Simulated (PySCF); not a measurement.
# C₅H₁₀GeO (SMILES CC(=O)C1[CH2][GeH2][CH2]1): what the fields show

```yaml
atoms:
  - { symbol: C, position_ang: [2.4080, -0.5917, 0.0961] }
  - { symbol: C, position_ang: [0.9425, -0.5630, -0.2473] }
  - { symbol: O, position_ang: [0.4424, -1.3828, -0.9830] }
  - { symbol: C, position_ang: [0.0821, 0.5167, 0.3428] }
  - { symbol: C, position_ang: [-1.1079, -0.1884, 1.0271] }
  - { symbol: Ge, position_ang: [-2.0692, -0.1867, -0.7205] }
  - { symbol: C, position_ang: [-0.6412, 1.2009, -0.8364] }
  - { symbol: H, position_ang: [2.6916, 0.2133, 0.7667] }
  - { symbol: H, position_ang: [2.6461, -1.5500, 0.5550] }
  - { symbol: H, position_ang: [2.9892, -0.5238, -0.8223] }
  - { symbol: H, position_ang: [0.6514, 1.1906, 0.9872] }
  - { symbol: H, position_ang: [-1.5865, 0.4836, 1.7391] }
  - { symbol: H, position_ang: [-0.8337, -1.1038, 1.5465] }
  - { symbol: H, position_ang: [-3.4860, 0.3726, -0.6576] }
  - { symbol: H, position_ang: [-2.1007, -1.3823, -1.6194] }
  - { symbol: H, position_ang: [-1.0185, 2.1774, -0.5336] }
  - { symbol: H, position_ang: [-0.0168, 1.3295, -1.7175] }
```

Geometry: GFN2-xTB.

Method: B3LYP/def2-SVPD, SCF density, gas phase (PySCF).

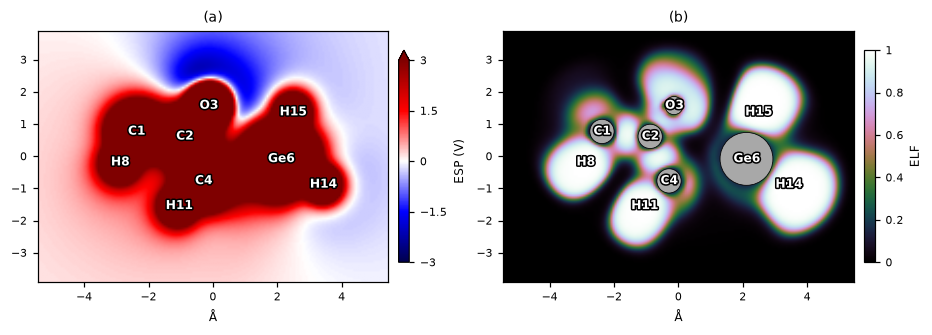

Figure 1. (a) molecular electrostatic potential; (b) ELF on the plane of atoms C2, C4 and H11. Grey discs cover the atomic cores in the ELF map.

> What do the fields say about this system?

- Atoms in the plane: C, O, Ge and H.
- C–O (1.21 Å): the ELF peaks at about 0.85 between the atoms (a multiple bond).
- C–C (1.50 Å): the ELF peaks at about 0.95 between the atoms, as expected for a shared electron pair.
- C–H (1.09 Å): the ELF climbs to about 1 towards the hydrogen, as it does in any bond to H: a covalent bond by its length.
- Ge–H (1.50 Å): the ELF climbs to about 1 towards the hydrogen.
- The ELF also peaks beside O3, away from the bonds: lone-pair regions.
- In this plane, outside the dense part of the molecule, the potential is most negative (−2.1 V) near O3.

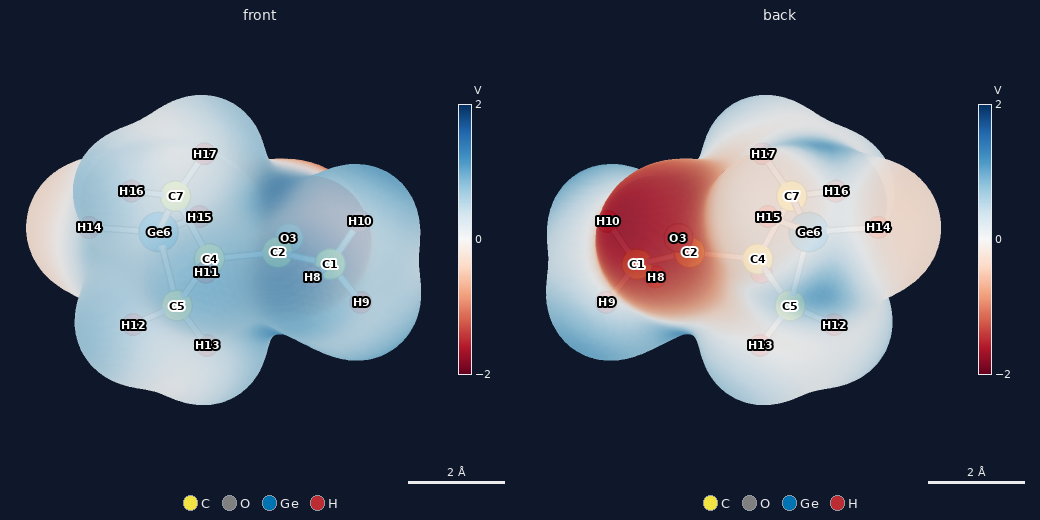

Figure 2. The electrostatic potential painted on the density surface at 0.002 e/bohr³, seen from the front and from behind; red is negative and blue positive.

> Which sites attract a positive test charge, and which a negative one?

A positive charge is drawn to the negative regions and a negative charge to the positive ones. The most negative region (about −1.7 V, or −39 kcal/mol for a unit charge) lies over O3, the most positive (about +1.1 V, or +25 kcal/mol for a unit charge) over C1, C2 and H8. O3 is a likely acceptor of a hydrogen bond.

The TDDFT B3LYP/def2-SVPD run behind this (17 atoms in its input) took 74 s of wall time on one thread of Arm Neoverse V1, with a peak memory of 0.95 GiB. The host was shared with other jobs, which can slow a run.
